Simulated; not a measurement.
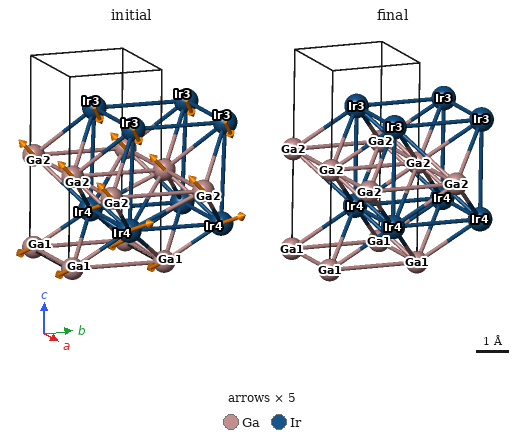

The structure of solid GaIr (a generated structure, set up in P1) (coarse preliminary run) before (left) and after (right) a relaxation, at one scale. The orange arrows give the displacements (the part carried along by the change of the cell is left out), magnified 5 times.

The picture is a ball-and-stick view of the cell of the calculation, repeated 2 × 2 × 1 with one cell outlined, seen slightly off an axis.

These are results of DFT PBE, scalar-relativistic, plane waves, PAW, not measurements.

Input file:
```yaml
crystal:
  lattice:
    - [-3.0869422182, -0.0218136625, 0.0093106405]
    - [0.0093106405, 0.0395961041, -3.1441143233]
    - [-0.0436273249, -6.2605403982, 0.0791922082]
  atoms:
    - { symbol: Ga, position: [1.0548307033, 1.0154297732, 1.0134085028] }
    - { symbol: Ga, position: [0.9996812203, 1.035562671, 0.4827276863] }
    - { symbol: Ir, position: [0.5184540286, 0.4736679306, 0.769360364] }
    - { symbol: Ir, position: [0.4270340477, 0.4753396252, 0.2345034468] }
basis:
  ecutwfc: 420
kpoints:
  mp_grid: { grid: [8, 8, 4] }
hamiltonian:
  xc: pbe
scf:
  occupations: { method: gaussian, width: 0.2 }
  lower_state_search: "off"
output:
  forces: true
  stress: true
  eigenvalues: true
relax:
  adjacent_minimum: "off"
  f_tol: 0.025
  max_steps: 60
  cell: { stress_tol: 0.25 }
```

Launched with:
```bash
dft run input.yaml --threads 1 --pin off --max-ram 2560MiB --backend cpu --events-out ev --progress --plain --runs-dir out
```

Q: What changed between the two?

A: The largest move relative to the cell is that of Ir4, 0.25 Å roughly along [3 1 1]. Largest moves by element: Ir 0.25 Å, Ga 0.19 Å. Cell: a 3.087 → 2.980 Å (−3.5 %), b 3.144 → 2.981 Å (−5.2 %), c 6.261 → 6.439 Å (+2.8 %), α 91.4° → 90.0°, β 89.2° → 90.0°, γ 90.3° → 90.0°. Volume −5.8 %. Some distances before and after: Ga2–Ir3 3.030 → 2.652 Å, Ga1–Ir4 2.292 → 2.652 Å, Ir3–Ir4 2.922 → 3.220 Å, Ga1–Ir4 (another image) 2.926 → 2.651 Å. Bond angles that change, for instance: Ir3–Ga2–Ir4 169.6° → 180.0°, Ir3–Ga2–Ir4 170.8° → 180.0°, Ir3–Ga2–Ir4 119.8° → 111.6°. The space group (tolerance 0.01 Å) goes from P1 (No. 1) to P4/mmm (No. 123). The energy falls by 0.883 eV per cell of the calculation in 7 accepted moves (9 points after the start). Largest force component: 2.4 eV/Å at the start, 0.0011 eV/Å at the end. Pressure: −2.05 GPa at the start and −0.04 GPa at the end. The line search rejected the trial step at point 4 of the run. The SCF was repeated once at an unchanged geometry on a basis and grid sized afresh for the cell, which shifted the energy by 2.3 meV per cell of the calculation at most.

Cost: the PBE cell relaxation behind this (4 atoms in its input) took 4.3 min on one thread of Arm Neoverse V2, with a peak memory of 0.49 GiB. The host was shared, and the program was a development build.
